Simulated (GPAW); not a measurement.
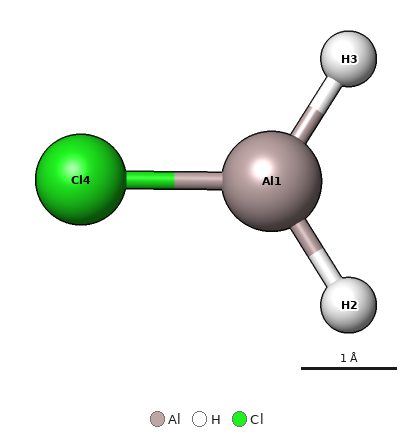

The input geometry (ball-and-stick view, seen on its broad side; atoms are numbered from 1 in the order of the input). Sticks mark near contacts.

## Molecular dynamics of AlH2Cl

AlH2Cl, SMILES [H][Al]([H])[Cl], computed with vdW-DF-cx/dzp, RKS, scalar-relativistic datasets (GPAW 26.7.0).

The geometry comes from this level: GFN2-xTB.

**The input (molecule_md.py)**
```python
import numpy as np
from ase import Atoms, units
from ase.md.andersen import Andersen
from ase.md.velocitydistribution import MaxwellBoltzmannDistribution, Stationary, ZeroRotation
from ase.units import Bohr
from gpaw import GPAW
from gpaw.utilities.adjust_cell import adjust_cell

positions_bohr = np.array(
              [[  0.094071,   0.156715,  -0.004157],
               [  2.999033,   0.206925,   0.025152],
               [ -1.230382,   2.742824,  -0.036850],
               [ -1.862722,  -3.106483,   0.015874]])
mol = Atoms('AlHHCl', positions=positions_bohr * Bohr)
adjust_cell(mol, 5.0, h=0.18)

dft = GPAW(mode='lcao',
           basis='dzp',
           h=0.18,
           xc={'name': 'vdW-DF-cx', 'backend': 'libvdwxc'},
           maxiter=100,
           poissonsolver={'name': 'MomentCorrectionPoissonSolver', 'poissonsolver': 'fast', 'moment_corrections': 9},
           symmetry='off',
           txt='molecule.txt')
mol.calc = dft

rng = np.random.default_rng(979)
MaxwellBoltzmannDistribution(mol, temperature_K=100, rng=rng)
Stationary(mol)
ZeroRotation(mol)
dyn = Andersen(mol, timestep=0.5 * units.fs, temperature_K=100, andersen_prob=0.05, rng=rng, trajectory='md.traj', logfile='-')
dyn.run(50)
```

Run as:
```bash
OMP_NUM_THREADS=1 python molecule_md.py
```

**Output**
```
DeprecationWarning: Use thermalize_momenta
Time[ps]      Etot[eV]     Epot[eV]     Ekin[eV]    T[K]
0.0000           3.8765       3.8490       0.0275    53.2
0.0005           3.8755       3.8542       0.0213    41.3
0.0010           3.8756       3.8558       0.0198    38.3
0.0015           3.8820       3.8438       0.0382    73.9
0.0020           3.8819       3.8295       0.0524   101.4
0.0025           3.8793       3.8150       0.0643   124.3
0.0030           3.8788       3.8021       0.0767   148.3
0.0035           3.8787       3.7914       0.0873   168.9
0.0040           3.8787       3.7837       0.0951   183.9
0.0045           3.8787       3.7789       0.0998   193.0
0.0050           3.8788       3.7771       0.1017   196.7
0.0055           3.8788       3.7776       0.1012   195.7
0.0060           3.8788       3.7797       0.0991   191.7
0.0065           3.8797       3.7825       0.0972   187.9
0.0070           3.8912       3.7844       0.1068   206.6
0.0075           3.8912       3.7852       0.1060   205.0
0.0080           3.8912       3.7844       0.1068   206.6
0.0085           3.8910       3.7814       0.1097   212.1
0.0090           3.8910       3.7760       0.1151   222.6
0.0095           3.8910       3.7681       0.1229   237.8
0.0100           3.8893       3.7609       0.1284   248.4
0.0105           3.8907       3.7505       0.1402   271.1
0.0110           3.8885       3.7384       0.1501   290.3
0.0115           3.8847       3.7257       0.1590   307.6
0.0120           3.8846       3.7131       0.1715   331.7
0.0125           3.8847       3.7018       0.1829   353.8
0.0130           3.8846       3.6926       0.1920   371.4
0.0135           3.8846       3.6866       0.1980   382.9
0.0140           3.8964       3.6837       0.2127   411.3
0.0145           3.8317       3.6864       0.1453   281.1
0.0150           3.8318       3.6929       0.1389   268.6
0.0155           3.8318       3.7026       0.1293   250.0
0.0160           3.8228       3.7143       0.1085   209.8
0.0165           3.8229       3.7266       0.0963   186.2
0.0170           3.8230       3.7379       0.0851   164.5
0.0175           3.8216       3.7470       0.0746   144.3
0.0180           3.8242       3.7524       0.0718   138.9
0.0185           3.8225       3.7539       0.0686   132.6
0.0190           3.8056       3.7516       0.0540   104.5
0.0195           3.8022       3.7466       0.0556   107.5
0.0200           3.8128       3.7397       0.0731   141.4
0.0205           3.8127       3.7324       0.0804   155.4
0.0210           3.8127       3.7259       0.0868   167.8
0.0215           3.8126       3.7213       0.0914   176.7
0.0220           3.8102       3.7188       0.0914   176.8
0.0225           3.8098       3.7187       0.0910   176.1
0.0230           3.8187       3.7205       0.0982   190.0
0.0235           3.8188       3.7245       0.0943   182.4
0.0240           3.8191       3.7301       0.0890   172.2
0.0245           3.8192       3.7367       0.0825   159.5
0.0250           3.8008       3.7438       0.0570   110.2
```

**Trajectory as extended XYZ (Å, eV, eV/Å), 45 of the 51 frames kept, from step=0 to step=50**
```
4
Properties=species:S:1:pos:R:3:forces:R:3 step=0 time_fs=0.0 energy=3.84902 temperature=53.2
Al    6.2291    7.0191    5.0409    0.8889   1.4900  -0.0013
H     7.7664    7.0457    5.0564    0.7953  -0.2318   0.0096
H     5.5283    8.3877    5.0236   -0.5795   0.5807  -0.0164
Cl    5.1936    5.2923    5.0515   -1.0865  -1.8371  -0.0059
4
Properties=species:S:1:pos:R:3:forces:R:3 step=1 time_fs=0.5 energy=3.85420 temperature=41.3
Al    6.2296    7.0191    5.0413    0.7717   1.4805  -0.0117
H     7.7596    7.0480    5.0527    0.9043  -0.2308   0.0115
H     5.5242    8.3848    5.0200   -0.5794   0.5897  -0.0136
Cl    5.1936    5.2924    5.0514   -1.0808  -1.8370  -0.0028
4
Properties=species:S:1:pos:R:3:forces:R:3 step=2 time_fs=1.0 energy=3.85578 temperature=38.3
Al    6.2302    7.0193    5.0417    0.6669   1.4878  -0.0218
H     7.7551    7.0498    5.0490    0.9862  -0.2263   0.0160
H     5.5188    8.3833    5.0163   -0.5653   0.5716  -0.0113
Cl    5.1934    5.2923    5.0513   -1.0707  -1.8309   0.0000
4
Properties=species:S:1:pos:R:3:forces:R:3 step=3 time_fs=1.5 energy=3.84381 temperature=73.9
Al    6.2306    7.0195    5.0421    0.7391   1.5121  -0.0316
H     7.7628    7.0510    5.0453    0.8669  -0.2252   0.0157
H     5.5119    8.3832    5.0126   -0.5319   0.5296  -0.0066
Cl    5.1931    5.2921    5.0512   -1.0582  -1.8180   0.0026
4
Properties=species:S:1:pos:R:3:forces:R:3 step=5 time_fs=2.5 energy=3.81500 temperature=124.3
Al    6.2314    7.0203    5.0428    0.9239   1.6000  -0.0543
H     7.7845    7.0518    5.0381    0.5489  -0.2173   0.0227
H     5.4946    8.3865    5.0052   -0.4289   0.3947   0.0029
Cl    5.1924    5.2913    5.0511   -1.0237  -1.7798   0.0070
4
Properties=species:S:1:pos:R:3:forces:R:3 step=6 time_fs=3.0 energy=3.80209 temperature=148.3
Al    6.2312    7.0209    5.0432    1.0412   1.6590  -0.0673
H     7.7979    7.0514    5.0346    0.3510  -0.2082   0.0280
H     5.4848    8.3897    5.0014   -0.3677   0.3084   0.0094
Cl    5.1924    5.2908    5.0510   -1.0080  -1.7616   0.0091
4
Properties=species:S:1:pos:R:3:forces:R:3 step=7 time_fs=3.5 energy=3.79142 temperature=168.9
Al    6.2312    7.0217    5.0436    1.1474   1.7193  -0.0814
H     7.8122    7.0505    5.0311    0.1485  -0.1997   0.0314
H     5.4742    8.3937    4.9978   -0.2986   0.2138   0.0173
Cl    5.1923    5.2901    5.0509   -0.9890  -1.7371   0.0111
4
Properties=species:S:1:pos:R:3:forces:R:3 step=8 time_fs=4.0 energy=3.78368 temperature=183.9
Al    6.2312    7.0227    5.0439    1.2378   1.7766  -0.0965
H     7.8268    7.0491    5.0277   -0.0431  -0.1883   0.0308
H     5.4628    8.3981    4.9941   -0.2299   0.1230   0.0255
Cl    5.1922    5.2893    5.0508   -0.9667  -1.7067   0.0129
4
Properties=species:S:1:pos:R:3:forces:R:3 step=9 time_fs=4.5 energy=3.77892 temperature=193.0
Al    6.2314    7.0237    5.0443    1.3096   1.8272  -0.1121
H     7.8414    7.0473    5.0244   -0.2139  -0.1762   0.0394
H     5.4508    8.4028    4.9905   -0.1529   0.0260   0.0383
Cl    5.1920    5.2884    5.0508   -0.9410  -1.6703   0.0147
4
Properties=species:S:1:pos:R:3:forces:R:3 step=10 time_fs=5.0 energy=3.77708 temperature=196.7
Al    6.2317    7.0250    5.0447    1.3614   1.8678  -0.1281
H     7.8554    7.0450    5.0212   -0.3673  -0.1591   0.0445
H     5.4385    8.4076    4.9870   -0.0687  -0.0712   0.0479
Cl    5.1917    5.2873    5.0507   -0.9118  -1.6277   0.0165
4
Properties=species:S:1:pos:R:3:forces:R:3 step=11 time_fs=5.5 energy=3.77762 temperature=195.7
Al    6.2321    7.0264    5.0450    1.3934   1.8957  -0.1439
H     7.8686    7.0424    5.0181   -0.5064  -0.1425   0.0509
H     5.4261    8.4123    4.9837    0.0094  -0.1659   0.0558
Cl    5.1914    5.2862    5.0506   -0.8788  -1.5793   0.0184
4
Properties=species:S:1:pos:R:3:forces:R:3 step=13 time_fs=6.5 energy=3.78249 temperature=187.9
Al    6.2332    7.0298    5.0458    1.4001   1.9066  -0.1741
H     7.8909    7.0362    5.0125   -0.7251  -0.1072   0.0614
H     5.4013    8.4201    4.9775    0.1400  -0.3201   0.0676
Cl    5.1906    5.2836    5.0503   -0.8032  -1.4658   0.0229
4
Properties=species:S:1:pos:R:3:forces:R:3 step=14 time_fs=7.0 energy=3.78436 temperature=206.6
Al    6.2340    7.0320    5.0463    1.3719   1.8797  -0.1880
H     7.8997    7.0329    5.0099   -0.8035  -0.0911   0.0660
H     5.3894    8.4233    4.9748    0.1992  -0.3813   0.0716
Cl    5.1901    5.2819    5.0501   -0.7560  -1.3927   0.0258
4
Properties=species:S:1:pos:R:3:forces:R:3 step=15 time_fs=7.5 energy=3.78520 temperature=205.0
Al    6.2349    7.0344    5.0468    1.3273   1.8364  -0.2008
H     7.9064    7.0295    5.0076   -0.8633  -0.0723   0.0702
H     5.3779    8.4255    4.9722    0.2481  -0.4298   0.0786
Cl    5.1895    5.2801    5.0499   -0.7057  -1.3156   0.0292
4
Properties=species:S:1:pos:R:3:forces:R:3 step=16 time_fs=8.0 energy=3.78438 temperature=206.6
Al    6.2359    7.0369    5.0472    1.2673   1.7769  -0.2125
H     7.9112    7.0258    5.0054   -0.8999  -0.0558   0.0727
H     5.3671    8.4267    4.9698    0.2967  -0.4680   0.0861
Cl    5.1889    5.2783    5.0496   -0.6530  -1.2354   0.0325
4
Properties=species:S:1:pos:R:3:forces:R:3 step=17 time_fs=8.5 energy=3.78139 temperature=212.1
Al    6.2371    7.0396    5.0477    1.1933   1.7017  -0.2224
H     7.9137    7.0221    5.0034   -0.9150  -0.0413   0.0746
H     5.3569    8.4268    4.9679    0.3373  -0.4966   0.0899
Cl    5.1883    5.2763    5.0494   -0.5995  -1.1542   0.0354
4
Properties=species:S:1:pos:R:3:forces:R:3 step=18 time_fs=9.0 energy=3.77596 temperature=222.6
Al    6.2383    7.0425    5.0481    1.1058   1.6122  -0.2312
H     7.9141    7.0182    5.0016   -0.9098  -0.0258   0.0772
H     5.3476    8.4257    4.9661    0.3686  -0.5064   0.0939
Cl    5.1876    5.2743    5.0492   -0.5443  -1.0702   0.0377
4
Properties=species:S:1:pos:R:3:forces:R:3 step=19 time_fs=9.5 energy=3.76810 temperature=237.8
Al    6.2396    7.0455    5.0485    1.0054   1.5084  -0.2383
H     7.9123    7.0143    4.9999   -0.8858  -0.0100   0.0813
H     5.3391    8.4234    4.9646    0.3950  -0.5032   0.0974
Cl    5.1869    5.2722    5.0490   -0.4885  -0.9844   0.0399
4
Properties=species:S:1:pos:R:3:forces:R:3 step=20 time_fs=10.0 energy=3.76092 temperature=248.4
Al    6.2410    7.0486    5.0489    0.9225   1.3904  -0.2443
H     7.9117    7.0103    4.9985   -0.8715   0.0058   0.0857
H     5.3315    8.4199    4.9633    0.4086  -0.4886   0.0994
Cl    5.1861    5.2700    5.0488   -0.4327  -0.8986   0.0423
4
Properties=species:S:1:pos:R:3:forces:R:3 step=22 time_fs=11.0 energy=3.73841 temperature=290.3
Al    6.2440    7.0551    5.0496    0.6955   1.1300  -0.2504
H     7.9015    7.0087    4.9962   -0.7561   0.0268   0.0901
H     5.3193    8.4093    4.9615    0.4114  -0.4178   0.1026
Cl    5.1844    5.2654    5.0484   -0.3172  -0.7283   0.0474
4
Properties=species:S:1:pos:R:3:forces:R:3 step=23 time_fs=11.5 energy=3.72569 temperature=307.6
Al    6.2454    7.0585    5.0499    0.5652   0.9909  -0.2505
H     7.8935    7.0112    4.9954   -0.6697   0.0325   0.0901
H     5.3146    8.4024    4.9609    0.3950  -0.3681   0.1046
Cl    5.1837    5.2630    5.0482   -0.2612  -0.6474   0.0491
4
Properties=species:S:1:pos:R:3:forces:R:3 step=24 time_fs=12.0 energy=3.71311 temperature=331.7
Al    6.2469    7.0619    5.0502    0.4238   0.8417  -0.2487
H     7.8838    7.0137    4.9948   -0.5573   0.0330   0.0890
H     5.3107    8.3947    4.9606    0.3690  -0.3048   0.1036
Cl    5.1829    5.2605    5.0480   -0.2073  -0.5668   0.0497
4
Properties=species:S:1:pos:R:3:forces:R:3 step=25 time_fs=12.5 energy=3.70179 temperature=353.8
Al    6.2484    7.0655    5.0504    0.2721   0.6836  -0.2451
H     7.8729    7.0162    4.9944   -0.4345   0.0294   0.0868
H     5.3078    8.3862    4.9606    0.3318  -0.2330   0.1003
Cl    5.1822    5.2580    5.0478   -0.1555  -0.4866   0.0490
4
Properties=species:S:1:pos:R:3:forces:R:3 step=26 time_fs=13.0 energy=3.69262 temperature=371.4
Al    6.2500    7.0691    5.0507    0.1107   0.5178  -0.2395
H     7.8608    7.0189    4.9942   -0.2837   0.0279   0.0856
H     5.3056    8.3771    4.9607    0.2889  -0.1617   0.0980
Cl    5.1814    5.2554    5.0476   -0.1048  -0.4060   0.0471
4
Properties=species:S:1:pos:R:3:forces:R:3 step=27 time_fs=13.5 energy=3.68663 temperature=382.9
Al    6.2515    7.0727    5.0510   -0.0585   0.3461  -0.2319
H     7.8481    7.0216    4.9942   -0.1212   0.0250   0.0837
H     5.3041    8.3677    4.9611    0.2396  -0.0777   0.0943
Cl    5.1806    5.2528    5.0474   -0.0545  -0.3253   0.0456
4
Properties=species:S:1:pos:R:3:forces:R:3 step=28 time_fs=14.0 energy=3.68371 temperature=411.3
Al    6.2530    7.0764    5.0499   -0.2136   0.1520  -0.2183
H     7.8351    7.0244    4.9935    0.0549   0.0215   0.0803
H     5.3068    8.3580    4.9608    0.1623   0.0347   0.0862
Cl    5.1798    5.2502    5.0482   -0.0055  -0.2424   0.0452
4
Properties=species:S:1:pos:R:3:forces:R:3 step=30 time_fs=15.0 energy=3.69292 temperature=268.6
Al    6.2561    7.0815    5.0477   -0.5707  -0.1288  -0.1858
H     7.8100    7.0278    4.9924    0.4406   0.0255   0.0613
H     5.3007    8.3370    4.9641    0.0658   0.2239   0.0715
Cl    5.1783    5.2469    5.0499    0.0687  -0.1366   0.0422
4
Properties=species:S:1:pos:R:3:forces:R:3 step=31 time_fs=15.5 energy=3.70258 temperature=250.0
Al    6.2576    7.0840    5.0465   -0.7425  -0.2643  -0.1690
H     7.7988    7.0296    4.9921    0.6306   0.0248   0.0504
H     5.2979    8.3271    4.9661    0.0165   0.3092   0.0619
Cl    5.1776    5.2452    5.0507    0.1037  -0.0844   0.0400
4
Properties=species:S:1:pos:R:3:forces:R:3 step=32 time_fs=16.0 energy=3.71433 temperature=209.8
Al    6.2590    7.0865    5.0460   -0.9004  -0.3932  -0.1536
H     7.7891    7.0315    4.9925    0.8070   0.0296   0.0418
H     5.2952    8.3180    4.9688   -0.0313   0.3870   0.0555
Cl    5.1769    5.2435    5.0510    0.1378  -0.0335   0.0372
4
Properties=species:S:1:pos:R:3:forces:R:3 step=33 time_fs=16.5 energy=3.72662 temperature=186.2
Al    6.2603    7.0890    5.0454   -1.0364  -0.5130  -0.1393
H     7.7814    7.0334    4.9930    0.9501   0.0306   0.0353
H     5.2924    8.3098    4.9716   -0.0760   0.4579   0.0510
Cl    5.1762    5.2418    5.0514    0.1714   0.0159   0.0342
4
Properties=species:S:1:pos:R:3:forces:R:3 step=34 time_fs=17.0 energy=3.73791 temperature=164.5
Al    6.2616    7.0914    5.0448   -1.1436  -0.6215  -0.1264
H     7.7759    7.0354    4.9936    1.0628   0.0292   0.0296
H     5.2894    8.3027    4.9745   -0.1133   0.5184   0.0461
Cl    5.1755    5.2401    5.0517    0.2042   0.0630   0.0314
4
Properties=species:S:1:pos:R:3:forces:R:3 step=35 time_fs=17.5 energy=3.74701 temperature=144.3
Al    6.2627    7.0938    5.0452   -1.2157  -0.7157  -0.1212
H     7.7730    7.0375    4.9935    1.1307   0.0310   0.0261
H     5.2862    8.2969    4.9768   -0.1402   0.5658   0.0436
Cl    5.1748    5.2384    5.0513    0.2362   0.1082   0.0304
4
Properties=species:S:1:pos:R:3:forces:R:3 step=36 time_fs=18.0 energy=3.75236 temperature=138.9
Al    6.2637    7.0957    5.0466   -1.2508  -0.7822  -0.1238
H     7.7728    7.0399    4.9926    1.1505   0.0344   0.0254
H     5.2826    8.2927    4.9784   -0.1523   0.5908   0.0445
Cl    5.1741    5.2369    5.0502    0.2649   0.1473   0.0330
4
Properties=species:S:1:pos:R:3:forces:R:3 step=38 time_fs=19.0 energy=3.75156 temperature=104.5
Al    6.2654    7.0995    5.0485   -1.2049  -0.8746  -0.1326
H     7.7805    7.0389    4.9917    1.0397   0.0486   0.0322
H     5.2743    8.2885    4.9803   -0.1358   0.5946   0.0475
Cl    5.1728    5.2342    5.0488    0.3154   0.2259   0.0401
4
Properties=species:S:1:pos:R:3:forces:R:3 step=39 time_fs=19.5 energy=3.74664 temperature=107.5
Al    6.2661    7.1013    5.0490   -1.1173  -0.9137  -0.1366
H     7.7882    7.0385    4.9917    0.9195   0.0547   0.0361
H     5.2720    8.2886    4.9818   -0.1257   0.5893   0.0469
Cl    5.1722    5.2328    5.0484    0.3393   0.2660   0.0427
4
Properties=species:S:1:pos:R:3:forces:R:3 step=40 time_fs=20.0 energy=3.73972 temperature=141.4
Al    6.2667    7.1030    5.0493   -1.0055  -0.9401  -0.1347
H     7.7980    7.0383    4.9918    0.7630   0.0571   0.0363
H     5.2693    8.2901    4.9891   -0.1039   0.5730   0.0415
Cl    5.1715    5.2315    5.0479    0.3624   0.3040   0.0424
4
Properties=species:S:1:pos:R:3:forces:R:3 step=41 time_fs=20.5 energy=3.73238 temperature=155.4
Al    6.2671    7.1046    5.0497   -0.8804  -0.9517  -0.1335
H     7.8097    7.0382    4.9919    0.5850   0.0607   0.0413
H     5.2665    8.2930    4.9965   -0.0741   0.5416   0.0428
Cl    5.1709    5.2302    5.0474    0.3847   0.3407   0.0419
4
Properties=species:S:1:pos:R:3:forces:R:3 step=42 time_fs=21.0 energy=3.72590 temperature=167.8
Al    6.2675    7.1062    5.0500   -0.7506  -0.9495  -0.1325
H     7.8228    7.0383    4.9921    0.3910   0.0696   0.0458
H     5.2634    8.2971    5.0040   -0.0350   0.4942   0.0391
Cl    5.1703    5.2289    5.0469    0.4058   0.3760   0.0409
4
Properties=species:S:1:pos:R:3:forces:R:3 step=43 time_fs=21.5 energy=3.72126 temperature=176.7
Al    6.2678    7.1076    5.0503   -0.6237  -0.9351  -0.1311
H     7.8368    7.0385    4.9924    0.2028   0.0803   0.0485
H     5.2603    8.3025    5.0116    0.0091   0.4397   0.0389
Cl    5.1698    5.2276    5.0465    0.4259   0.4103   0.0394
4
Properties=species:S:1:pos:R:3:forces:R:3 step=44 time_fs=22.0 energy=3.71878 temperature=176.8
Al    6.2679    7.1090    5.0506   -0.4839  -0.9258  -0.1286
H     7.8513    7.0389    4.9928    0.0179   0.0895   0.0490
H     5.2597    8.3089    5.0193    0.0434   0.3916   0.0382
Cl    5.1693    5.2264    5.0460    0.4430   0.4435   0.0375
4
Properties=species:S:1:pos:R:3:forces:R:3 step=45 time_fs=22.5 energy=3.71872 temperature=176.1
Al    6.2679    7.1103    5.0509   -0.3573  -0.9066  -0.1251
H     7.8659    7.0396    4.9933   -0.1556   0.1022   0.0495
H     5.2591    8.3162    5.0271    0.0837   0.3357   0.0404
Cl    5.1689    5.2252    5.0456    0.4587   0.4752   0.0353
4
Properties=species:S:1:pos:R:3:forces:R:3 step=47 time_fs=23.5 energy=3.72447 temperature=182.4
Al    6.2679    7.1124    5.0515   -0.1604  -0.8248  -0.1137
H     7.8935    7.0532    4.9948   -0.4729   0.0965   0.0499
H     5.2587    8.3330    5.0430    0.1619   0.2112   0.0353
Cl    5.1682    5.2227    5.0446    0.4941   0.5353   0.0296
4
Properties=species:S:1:pos:R:3:forces:R:3 step=48 time_fs=24.0 energy=3.73007 temperature=172.2
Al    6.2678    7.1134    5.0518   -0.0882  -0.7754  -0.1059
H     7.9058    7.0603    4.9957   -0.6012   0.0827   0.0505
H     5.2590    8.3422    5.0511    0.2039   0.1389   0.0307
Cl    5.1679    5.2215    5.0442    0.5092   0.5640   0.0263
4
Properties=species:S:1:pos:R:3:forces:R:3 step=49 time_fs=24.5 energy=3.73668 temperature=159.5
Al    6.2677    7.1143    5.0521   -0.0332  -0.7232  -0.0965
H     7.9167    7.0677    4.9967   -0.7161   0.0722   0.0513
H     5.2599    8.3517    5.0593    0.2409   0.0696   0.0274
Cl    5.1676    5.2203    5.0437    0.5229   0.5913   0.0230
4
Properties=species:S:1:pos:R:3:forces:R:3 step=50 time_fs=25.0 energy=3.74383 temperature=110.2
Al    6.2676    7.1152    5.0523    0.0421  -0.7255  -0.0864
H     7.9258    7.0753    4.9979   -0.8081   0.0554   0.0481
H     5.2612    8.3543    5.0675    0.2380   0.0589   0.0243
Cl    5.1674    5.2193    5.0432    0.5367   0.6123   0.0195
```

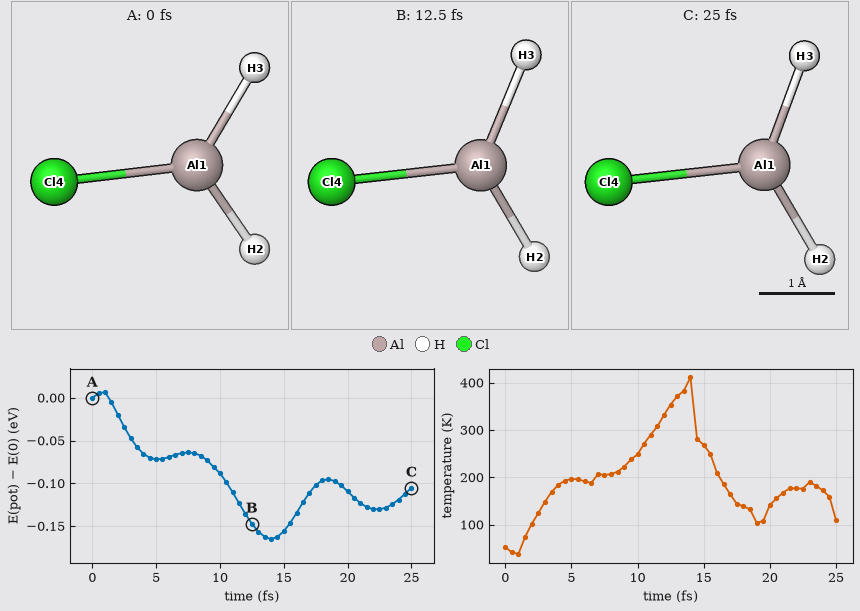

Frames of the molecular dynamics (ball-and-stick, seen at a tilt) above the curves, on which the letters mark them. The trajectory kept here has 51 frames over 25 fs. The temperature starts at 53 K, ranges from 38 to 411 K and averages 204 K over the second half. The potential energy ends 0.105 eV below its first value. After an unweighted best fit of the last frame on the first, the root-mean-square displacement is 0.15 Å.

**Summary**

- outcome: finished
- mean temperature over the second half: 204 K
- trajectory: 51 frames kept, 25 fs
- basis functions (step not recorded): 36
- hardware: 1 thread of AMD EPYC (Zen 3), 189 GiB of memory available, shared host
- wall time: 70 min
- peak memory: 1.9 GiB

**Remarks**

So short a trajectory is not equilibrated.
